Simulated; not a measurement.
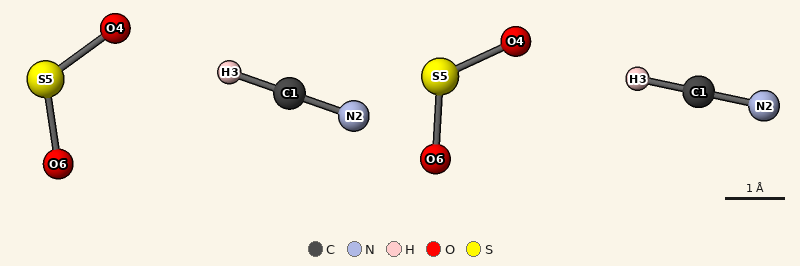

Two geometries of CHNO₂S, drawn at one scale. One is the start of a relaxation, the other its converged end. The picture is a ball-and-stick view, seen face on.

All numbers below come from RKS PBE0-D4/def2-TZVP. (force threshold 0.005 eV/Å; at most 200 steps)

> Which one is relaxed?

The right one is the relaxed one. Over 13 accepted moves (14 points after the start) the energy falls by 20.1 kJ/mol. The largest force component goes from 3 to 0.0038 eV/Å. The line search rejected the trial step at point 2 of the run, counted from 0. O6 moves most after the best rigid fit: 0.40 Å. Largest moves by element: O 0.40 Å, N 0.25 Å, H 0.18 Å, C 0.16 Å, S 0.10 Å. Among the contacts that change: O4–S5 1.489 → 1.435 Å, S5–O6 1.480 → 1.429 Å, C1–N2 1.168 → 1.146 Å, C1–H3 1.094 → 1.073 Å. The run took 11 s on 4 threads of AMD EPYC 9R45 96-Core (shared host).
